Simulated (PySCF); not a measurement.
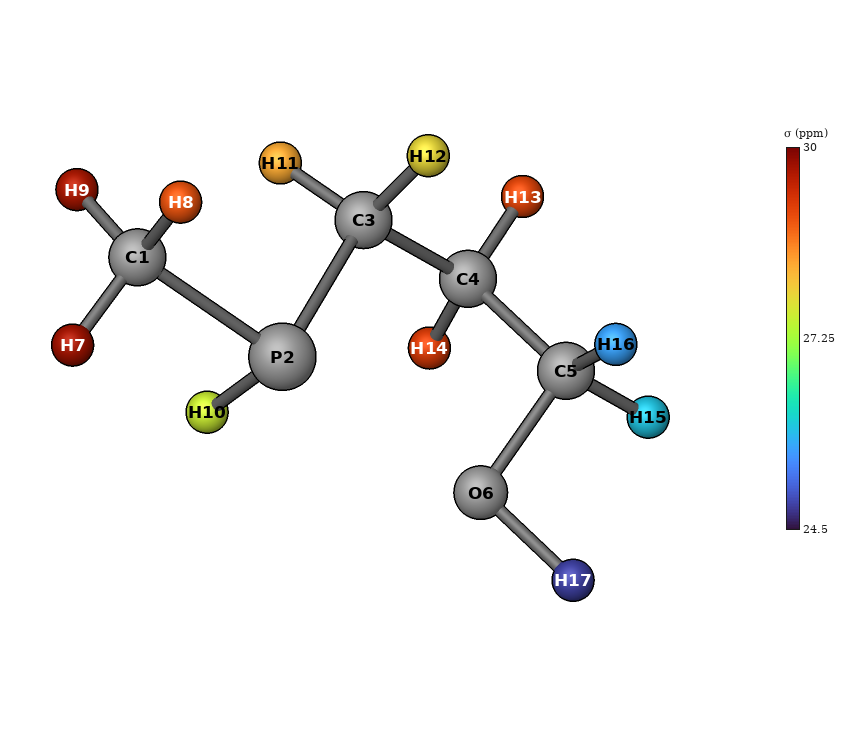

Atoms are coloured by their isotropic NMR shieldings (H only, the others grey). Geometry: a distorted geometry made from a computed GFN2-xTB structure, not a minimum. Level of theory: GIAO PBE0/pcSseg-1 NMR shielding, non-relativistic, gas phase (PySCF 2.14.0).

Give the isotropic NMR shieldings of the H atoms atom by atom.

```json
{"atom": "H7", "σ (ppm)": "29.69"}
{"atom": "H8", "σ (ppm)": "28.94"}
{"atom": "H9", "σ (ppm)": "29.62"}
{"atom": "H10", "σ (ppm)": "27.58"}
{"atom": "H11", "σ (ppm)": "28.29"}
{"atom": "H12", "σ (ppm)": "27.86"}
{"atom": "H13", "σ (ppm)": "29.07"}
{"atom": "H14", "σ (ppm)": "29.16"}
{"atom": "H15", "σ (ppm)": "25.96"}
{"atom": "H16", "σ (ppm)": "25.68"}
{"atom": "H17", "σ (ppm)": "24.87"}
```

Run time: the PBE0/pcSseg-1 NMR shielding run behind this (17 atoms in its input) took 56 s of wall time on one thread (processor not recorded).
